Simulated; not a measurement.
## Run report: BH3SOF2, nudged elastic band

System: BH3SOF2.
Method: RKS r2SCAN/def2-SVP.

One setting was made poor on purpose. It belongs to a series of runs on one base structure; here: band between the two ends. Figures and captions count atoms from 1; the log counts them from 0 in places.

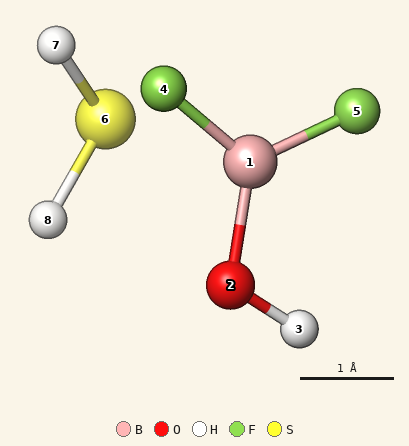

*The structure as given in the input (ball-and-stick view, seen at a tilt; atoms are numbered from 1 in the order of the input).*

Bond lengths as drawn: B–F 1.33 Å, B–O 1.35 Å, H–O 0.97 Å and H–S 1.35 Å.

Input
```yaml
crystal:
  periodic: [false, false, false]
  atoms:
    - { symbol: B, position_ang: [-0.014746, -0.247465, 0.201634] }
    - { symbol: O, position_ang: [-0.349652, -0.806082, 1.383107] }
    - { symbol: H, position_ang: [-1.297618, -0.975554, 1.446051] }
    - { symbol: F, position_ang: [1.258331, 0.04366, -0.035706] }
    - { symbol: F, position_ang: [-0.897012, -0.066758, -0.775813] }
    - { symbol: S, position_ang: [-0.123687, 2.66838, 1.392042] }
    - { symbol: H, position_ang: [1.08235, 2.480942, 0.813343] }
    - { symbol: H, position_ang: [0.234335, 1.931177, 2.466041] }
basis:
  gaussian: { orbitals: def2-SVP }
hamiltonian:
  xc: r2scan
neb:
  order_check: false
  images: 9
  f_tol: 0.03
  max_iterations: 57
  spring: 50.0
  final_atoms:
    - { symbol: B, position_ang: [0.0667499, 0.54486084, 0.19407837] }
    - { symbol: O, position_ang: [-0.21725164, -0.22206755, 1.79155547] }
    - { symbol: H, position_ang: [-0.99808135, -0.79076509, 1.68253838] }
    - { symbol: F, position_ang: [1.25214659, 0.02025225, -0.15738192] }
    - { symbol: F, position_ang: [-1.0272325, 0.08041763, -0.46189942] }
    - { symbol: S, position_ang: [0.00303563, 2.3823065, 0.60866105] }
    - { symbol: H, position_ang: [1.31679813, 2.47277429, 0.90628716] }
    - { symbol: H, position_ang: [-0.50386375, 0.54052114, 2.32685991] }
  initial_path:
    images:
      - { positions_ang: [[-0.014746, -0.247465, 0.201634], [-0.349652, -0.806082, 1.383107], [-1.297618, -0.975554, 1.446051], [1.258331, 0.04366, -0.035706], [-0.897012, -0.066758, -0.775813], [-0.123687, 2.66838, 1.392042], [1.08235, 2.480942, 0.813343], [0.234335, 1.931177, 2.466041]] }
      - { positions_ang: [[0.01050262, -0.19761008, 0.16284211], [-0.3026752, -0.64523624, 1.45709877], [-1.25002748, -0.83744039, 1.55082093], [1.27265674, 0.03582404, -0.12854233], [-0.90506293, -0.05302916, -0.77941173], [-0.07550812, 2.54999959, 1.25546338], [0.96583568, 2.4074594, 1.06173094], [0.17657969, 1.76833284, 2.31069694]] }
      - { positions_ang: [[0.03575124, -0.14775515, 0.12405022], [-0.25569839, -0.48439049, 1.53109053], [-1.20243696, -0.69932677, 1.65559087], [1.28698247, 0.02798807, -0.22137867], [-0.91311387, -0.03930033, -0.78301047], [-0.02732925, 2.43161918, 1.11888476], [0.84932136, 2.3339768, 1.31011888], [0.11882438, 1.60548868, 2.15535287]] }
      - { positions_ang: [[0.06099986, -0.09790023, 0.08525833], [-0.20872159, -0.32354473, 1.6050823], [-1.15484644, -0.56121316, 1.7603608], [1.30130821, 0.02015211, -0.314215], [-0.9211648, -0.02557149, -0.7866092], [0.02084963, 2.31323878, 0.98230614], [0.73280704, 2.2604942, 1.55850682], [0.06106908, 1.44264453, 2.00000881]] }
      - { positions_ang: [[0.08624848, -0.0480453, 0.04646644], [-0.16174478, -0.16269897, 1.67907406], [-1.10725592, -0.42309955, 1.86513074], [1.31563395, 0.01231615, -0.40705134], [-0.92921573, -0.01184265, -0.79020794], [0.06902851, 2.19485837, 0.84572752], [0.61629272, 2.1870116, 1.80689476], [0.00331377, 1.27980037, 1.84466475]] }
      - { positions_ang: [[0.1114971, 0.00180962, 0.00767456], [-0.11476798, -0.00185322, 1.75306583], [-1.0596654, -0.28498593, 1.96990067], [1.32995969, 0.00448018, -0.49988767], [-0.93726667, 0.00188618, -0.79380667], [0.11720739, 2.07647796, 0.70914891], [0.4997784, 2.11352899, 2.0552827], [-0.05444154, 1.11695621, 1.68932069]] }
      - { positions_ang: [[0.10254766, 0.11041986, 0.04495532], [-0.13526471, -0.04589608, 1.76076376], [-1.04734859, -0.38614177, 1.91242821], [1.31439707, 0.0076346, -0.43138652], [-0.95525983, 0.01759247, -0.72742522], [0.09437304, 2.13764367, 0.68905133], [0.66318235, 2.18537805, 1.82548359], [-0.14432598, 1.0016692, 1.81682853]] }
      - { positions_ang: [[0.09359822, 0.21903011, 0.08223608], [-0.15576144, -0.08993895, 1.76846169], [-1.03503178, -0.4872976, 1.85495575], [1.29883445, 0.01078901, -0.36288537], [-0.973253, 0.03329876, -0.66104377], [0.07153868, 2.19880938, 0.66895376], [0.8265863, 2.25722711, 1.59568448], [-0.23421042, 0.88638218, 1.94433637]] }
      - { positions_ang: [[0.08464878, 0.32764035, 0.11951684], [-0.17625817, -0.13398182, 1.77615961], [-1.02271497, -0.58845343, 1.7974833], [1.28327183, 0.01394342, -0.29438422], [-0.99124617, 0.04900505, -0.59466232], [0.04870433, 2.25997508, 0.64885619], [0.98999024, 2.32907617, 1.36588538], [-0.32409487, 0.77109517, 2.07184422]] }
      - { positions_ang: [[0.07569934, 0.43625059, 0.15679761], [-0.19675491, -0.17802469, 1.78385754], [-1.01039816, -0.68960926, 1.74001084], [1.26770921, 0.01709783, -0.22588307], [-1.00923933, 0.06471134, -0.52828087], [0.02586998, 2.32114079, 0.62875862], [1.15339419, 2.40092523, 1.13608627], [-0.41397931, 0.65580816, 2.19935206]] }
      - { positions_ang: [[0.0667499, 0.54486084, 0.19407837], [-0.21725164, -0.22206755, 1.79155547], [-0.99808135, -0.79076509, 1.68253838], [1.25214659, 0.02025225, -0.15738192], [-1.0272325, 0.08041763, -0.46189942], [0.00303563, 2.3823065, 0.60866105], [1.31679813, 2.47277429, 0.90628716], [-0.50386375, 0.54052114, 2.32685991]] }
```

Launched with:
```bash
dft run input.yaml --threads 2 --pin off --max-ram 3072MiB --backend cpu --events-out ev --progress --plain --runs-dir out
```

What the program printed
```
Engine: dft, x86_64-unknown-linux-gnu
Functional definition: r2SCAN
  parameter k0 = 0.174
  parameter k1 = 0.065
  parameter a1 = 4.9479
  exchange = r2scan_x(k0 = k0, k1 = k1, a1 = a1)
  correlation = r2scan_c
972 factors; their error is unknown
mean field evaluation 1: about -19027.1925 eV, gradient 5.5e1 eV
mean field evaluation 2: about -19019.9367 eV, gradient 8.4e1 eV
mean field evaluation 4: about -19032.0386 eV, gradient 3.2e0 eV
mean field evaluation 8: about -19032.0589 eV, gradient 6.1e-2 eV
mean field evaluation 16: about -19032.0118 eV, gradient 1.8e-5 eV
mean field -19032.01184602 eV, -699.4135349801 hartree, gradient 1.8e-5 eV, S^2 0.000000; 0 other end points of the search recorded, 0 dependent functions left out
the calculation of the forces begins
reference -19032.01185463 eV, -699.4135352968 hartree; 25, 25 occupied and 64, 64 virtual orbitals, 972 factors
972 factors; their error is unknown
mean field evaluation 32: about -19031.4606 eV, gradient 1.9e-4 eV
mean field -19031.46058503 eV, -699.3932765126 hartree, gradient 4.1e-5 eV, S^2 0.000000; 0 other end points of the search recorded, 0 dependent functions left out
[... from here on the field's lines of each further geometry are left out, up to the last ...]
NEB iter   1: max|band force component| = 4.041e1 eV/Å  barrier→ = 8.0416 eV  barrier← = 7.4903 eV  Δτ_max = 0.2000 Å  (299 SCF iters)
NEB iter   2: max|band force component| = 9.939e0 eV/Å  barrier→ = 2.3950 eV  barrier← = 1.8438 eV  Δτ_max = 0.2000 Å  (297 SCF iters)
NEB iter   3: max|band force component| = 5.483e0 eV/Å  barrier→ = 1.8811 eV  barrier← = 1.3298 eV  Δτ_max = 0.2000 Å  (277 SCF iters)
NEB iter   4: max|band force component| = 4.049e0 eV/Å  barrier→ = 1.9216 eV  barrier← = 1.3704 eV  Δτ_max = 0.1987 Å  (287 SCF iters)
NEB iter   5: max|band force component| = 2.016e0 eV/Å  barrier→ = 1.5023 eV  barrier← = 0.9510 eV  Δτ_max = 0.1974 Å  (276 SCF iters)
NEB iter   6: max|band force component| = 3.724e0 eV/Å  barrier→ = 1.3737 eV  barrier← = 0.8225 eV  Δτ_max = 0.0999 Å  (274 SCF iters)
NEB iter   7: max|band force component| = 1.298e0 eV/Å  barrier→ = 1.3162 eV  barrier← = 0.7649 eV  Δτ_max = 0.2000 Å  (258 SCF iters)
NEB iter   8: max|band force component| = 7.583e0 eV/Å  barrier→ = 1.1295 eV  barrier← = 0.5782 eV  Δτ_max = 0.1001 Å  (257 SCF iters)
NEB iter   9: max|band force component| = 8.668e-1 eV/Å  barrier→ = 1.0454 eV  barrier← = 0.4941 eV  Δτ_max = 0.2000 Å  (256 SCF iters)
NEB iter  10: max|band force component| = 5.353e-1 eV/Å  barrier→ = 1.0001 eV  barrier← = 0.4488 eV  CI = image 7  Δτ_max = 0.1307 Å  (258 SCF iters)
NEB iter  11: max|band force component| = 3.956e-1 eV/Å  barrier→ = 1.0178 eV  barrier← = 0.4665 eV  CI = image 7  Δτ_max = 0.0959 Å  (270 SCF iters)
NEB iter  12: max|band force component| = 2.525e-1 eV/Å  barrier→ = 1.0090 eV  barrier← = 0.4578 eV  CI = image 7  Δτ_max = 0.0235 Å  (257 SCF iters)
NEB iter  13: max|band force component| = 1.590e-1 eV/Å  barrier→ = 1.0075 eV  barrier← = 0.4562 eV  CI = image 7  Δτ_max = 0.0140 Å  (254 SCF iters)
NEB iter  14: max|band force component| = 5.622e-2 eV/Å  barrier→ = 1.0072 eV  barrier← = 0.4559 eV  CI = image 7  Δτ_max = 0.0061 Å  (253 SCF iters)
NEB iter  15: max|band force component| = 4.640e-2 eV/Å  barrier→ = 1.0071 eV  barrier← = 0.4558 eV  CI = image 7  Δτ_max = 0.0030 Å  (231 SCF iters)
NEB iter  16: max|band force component| = 3.612e-2 eV/Å  barrier→ = 1.0070 eV  barrier← = 0.4558 eV  CI = image 7  Δτ_max = 0.0038 Å  (194 SCF iters)
the calculation of the forces begins
reference -19031.43260715 eV, -699.3922483442 hartree; 25, 25 occupied and 64, 64 virtual orbitals, 972 factors
972 factors; their error is unknown
mean field -19031.00485123 eV, -699.3765286042 hartree, gradient 2.1e-5 eV, S^2 0.000000; 1 other end points of the search recorded, 0 dependent functions left out
the calculation of the forces begins
reference -19031.00485915 eV, -699.3765288952 hartree; 25, 25 occupied and 64, 64 virtual orbitals, 972 factors
NEB iter  17: max|band force component| = 1.280e-2 eV/Å  barrier→ = 1.0070 eV  barrier← = 0.4557 eV  CI = image 7  Δτ_max = 0.0000 Å  (451 SCF iters)
```

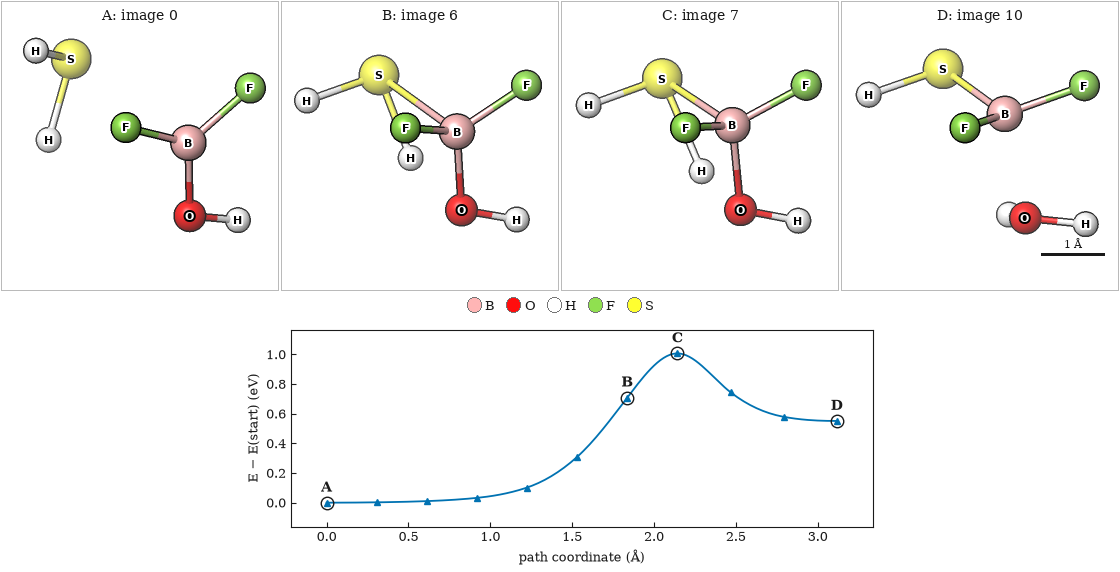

*Images of the last band (counted from 0; ball-and-stick, seen at a tilt) above the energy along the path; the line is a cubic interpolation that uses the forces.*

The highest image is number 7, 1.007 eV above the start and 0.456 eV above the end (the climbing image); the end lies 0.551 eV above the start. The path is 3.12 Å long. The band converged in 17 iterations.

```
Total energy: -19031.00485915 eV, -699.3765288952 hartree
Atom 0 at     0.069045     0.282085     0.251945 Å, force     0.005053    -0.007579    -0.013990 eV/Å
Atom 1 at    -0.215177    -0.239307     1.650825 Å, force    -0.001745     0.007005     0.005604 eV/Å
Atom 2 at    -1.056915    -0.723472     1.665990 Å, force     0.001103    -0.003779    -0.001059 eV/Å
Atom 3 at     1.323903     0.032795    -0.149767 Å, force    -0.007153     0.001306     0.001558 eV/Å
Atom 4 at    -0.941478    -0.000142    -0.596325 Å, force     0.004643     0.003373     0.006557 eV/Å
Atom 5 at    -0.112754     2.286484     0.914067 Å, force    -0.000610     0.005436    -0.001065 eV/Å
Atom 6 at     1.184694     2.382839     1.281737 Å, force     0.001633    -0.001042     0.000323 eV/Å
Atom 7 at    -0.359017     1.007018     1.872227 Å, force    -0.002924    -0.004719     0.002074 eV/Å
Dipole moment:    -0.201316    -0.037488     0.513056 e Å
this run last wrote the band of iteration 17 to [file]
```

The last band as extended XYZ (Å, eV, eV/Å)
```
8
Properties=species:S:1:pos:R:3:forces:R:3 image=0 energy=-19032.01185
B    -0.0147   -0.2475    0.2016    0.0180   0.0011   0.0266
O    -0.3497   -0.8061    1.3831    0.0106   0.0071  -0.0179
H    -1.2976   -0.9756    1.4461   -0.0112  -0.0056   0.0071
F     1.2583    0.0437   -0.0357   -0.0062  -0.0075   0.0011
F    -0.8970   -0.0668   -0.7758   -0.0099   0.0039  -0.0151
S    -0.1237    2.6684    1.3920    0.0169  -0.0082   0.0008
H     1.0823    2.4809    0.8133   -0.0167   0.0048   0.0066
H     0.2343    1.9312    2.4660   -0.0015   0.0045  -0.0092
8
Properties=species:S:1:pos:R:3:forces:R:3 image=1 energy=-19032.00940
B    -0.0073   -0.2409    0.1777    0.0000  -0.0011   0.0012
O    -0.2947   -0.7483    1.3951   -0.0025  -0.0020  -0.0010
H    -1.2371   -0.9294    1.4990   -0.0029  -0.0025  -0.0027
F     1.2535    0.0444   -0.1187    0.0016   0.0006   0.0041
F    -0.9282   -0.1076   -0.7714    0.0016   0.0007  -0.0022
S    -0.0972    2.6938    1.3466   -0.0017  -0.0005   0.0014
H     1.1627    2.4278    0.9405   -0.0038   0.0009  -0.0065
H     0.0405    1.8885    2.4219    0.0077   0.0039   0.0057
8
Properties=species:S:1:pos:R:3:forces:R:3 image=2 energy=-19032.00124
B     0.0083   -0.2366    0.1728   -0.0036  -0.0107   0.0010
O    -0.2551   -0.6961    1.4164   -0.0065  -0.0034  -0.0010
H    -1.1943   -0.8787    1.5442   -0.0060  -0.0077  -0.0091
F     1.2630    0.0252   -0.1617    0.0059   0.0051   0.0041
F    -0.9364   -0.1314   -0.7557    0.0033  -0.0049  -0.0090
S    -0.0726    2.7112    1.2897   -0.0058   0.0034   0.0068
H     1.2296    2.4181    1.0868   -0.0017  -0.0007  -0.0158
H    -0.1502    1.8167    2.2982    0.0145   0.0190   0.0229
8
Properties=species:S:1:pos:R:3:forces:R:3 image=3 energy=-19031.97927
B     0.0389   -0.2152    0.1919   -0.0014  -0.0294  -0.0095
O    -0.2246   -0.6541    1.4457   -0.0105  -0.0241  -0.0151
H    -1.1653   -0.8243    1.5802   -0.0086  -0.0246  -0.0163
F     1.2962    0.0107   -0.1547   -0.0007  -0.0069   0.0015
F    -0.9140   -0.1029   -0.7267    0.0068  -0.0293  -0.0205
S    -0.0802    2.6898    1.2212    0.0033   0.0410   0.0270
H     1.2440    2.4253    1.2221    0.0008   0.0108  -0.0243
H    -0.3028    1.6990    2.1110    0.0103   0.0626   0.0571
8
Properties=species:S:1:pos:R:3:forces:R:3 image=4 energy=-19031.90954
B     0.0704   -0.1448    0.2221    0.0057  -0.1614  -0.0330
O    -0.2098   -0.5907    1.4758   -0.0001  -0.1406  -0.0613
H    -1.1508   -0.7730    1.5917   -0.0171  -0.0386  -0.0160
F     1.3367    0.0397   -0.1161   -0.0043  -0.0202  -0.0100
F    -0.8762   -0.0383   -0.7039    0.0079  -0.0623  -0.0469
S    -0.1153    2.5875    1.1440    0.0038   0.1842   0.1051
H     1.2112    2.4097    1.3213    0.0175   0.0402  -0.0324
H    -0.3741    1.5380    1.9557   -0.0135   0.1986   0.0945
8
Properties=species:S:1:pos:R:3:forces:R:3 image=5 energy=-19031.70261
B     0.0857   -0.0215    0.2576    0.0009  -0.5317  -0.0529
O    -0.2162   -0.4812    1.5198    0.0677  -0.4149  -0.1820
H    -1.1409   -0.7509    1.5834   -0.0558  -0.0306   0.0012
F     1.3658    0.0639   -0.0825   -0.0155   0.0393  -0.0092
F    -0.8533    0.0029   -0.6874    0.0167  -0.0569  -0.0686
S    -0.1365    2.4446    1.0574   -0.0356   0.3900   0.2197
H     1.1762    2.3876    1.3679    0.0207   0.0504  -0.0108
H    -0.3885    1.3829    1.8744    0.0009   0.5543   0.1025
8
Properties=species:S:1:pos:R:3:forces:R:3 image=6 energy=-19031.30293
B     0.0765    0.1368    0.2750   -0.0706  -0.7212   0.1073
O    -0.2147   -0.3546    1.5840    0.1336  -0.5572  -0.2821
H    -1.0973   -0.7452    1.6164   -0.0682  -0.0941  -0.0418
F     1.3536    0.0564   -0.1079   -0.0071   0.0992  -0.0126
F    -0.8908    0.0059   -0.6449    0.0038   0.0020  -0.0747
S    -0.1342    2.3279    0.9844   -0.0991   0.2026   0.3345
H     1.1696    2.3829    1.3351   -0.0023   0.0089   0.0338
H    -0.3703    1.2181    1.8488    0.1098   1.0597  -0.0644
8
Properties=species:S:1:pos:R:3:forces:R:3 image=7 energy=-19031.00485
B     0.0690    0.2821    0.2519    0.0051  -0.0076  -0.0140
O    -0.2152   -0.2393    1.6508   -0.0017   0.0070   0.0056
H    -1.0569   -0.7235    1.6660    0.0011  -0.0038  -0.0011
F     1.3239    0.0328   -0.1498   -0.0072   0.0013   0.0016
F    -0.9415   -0.0001   -0.5963    0.0046   0.0034   0.0066
S    -0.1128    2.2865    0.9141   -0.0006   0.0054  -0.0011
H     1.1847    2.3828    1.2817    0.0016  -0.0010   0.0003
H    -0.3590    1.0070    1.8722   -0.0029  -0.0047   0.0021
8
Properties=species:S:1:pos:R:3:forces:R:3 image=8 energy=-19031.26697
B     0.0717    0.4074    0.2073    0.0602   0.3614  -0.1256
O    -0.1996   -0.1915    1.7113   -0.0166   0.1251   0.1380
H    -1.0371   -0.6882    1.7131   -0.0040   0.0775   0.0231
F     1.2952    0.0158   -0.1808    0.0088  -0.0197   0.0109
F    -0.9808    0.0047   -0.5447    0.0154   0.0319   0.0566
S    -0.0782    2.3030    0.7815    0.0827   0.0492  -0.3546
H     1.2003    2.3840    1.2150   -0.0010   0.0039  -0.0564
H    -0.3793    0.7931    1.9880   -0.1455  -0.6293   0.3079
8
Properties=species:S:1:pos:R:3:forces:R:3 image=9 energy=-19031.43260
B     0.0721    0.4932    0.1795    0.0110   0.0617  -0.0193
O    -0.1967   -0.2047    1.7588   -0.0123  -0.0133   0.0269
H    -1.0252   -0.7119    1.7140   -0.0007  -0.0246  -0.0225
F     1.2709    0.0101   -0.1848    0.0020   0.0047   0.0149
F    -1.0085    0.0367   -0.5013    0.0048   0.0254   0.0117
S    -0.0340    2.3427    0.6407    0.0286   0.0291  -0.0907
H     1.2352    2.4086    1.0998    0.0136   0.0187  -0.0522
H    -0.4215    0.6535    2.1840   -0.0472  -0.1018   0.1312
8
Properties=species:S:1:pos:R:3:forces:R:3 image=10 energy=-19031.46059
B     0.0668    0.5449    0.1941   -0.0057  -0.0125  -0.0175
O    -0.2173   -0.2221    1.7916    0.0086  -0.0019  -0.0143
H    -0.9981   -0.7908    1.6825    0.0008   0.0022   0.0059
F     1.2521    0.0203   -0.1574    0.0030  -0.0045   0.0077
F    -1.0272    0.0804   -0.4619    0.0051   0.0071   0.0126
S     0.0030    2.3823    0.6087   -0.0056   0.0130   0.0024
H     1.3168    2.4728    0.9063    0.0009  -0.0034   0.0013
H    -0.5039    0.5405    2.3269   -0.0071   0.0000   0.0019
```

Results in brief

| quantity | value |
| --- | --- |
| outcome | converged |
| highest image above the start | 1.007 eV |
| highest image above the end | 0.456 eV |
| hardware | 2 threads of AMD EPYC (Zen 3), 32 GiB of memory available, shared host |
| wall time | 5.1 min (CPU time 9.9 min) |
| peak memory | 0.16 GiB |

Remarks

A deliberately poor setting: spring. Whether the highest image is a saddle point, and of what order, was not checked.
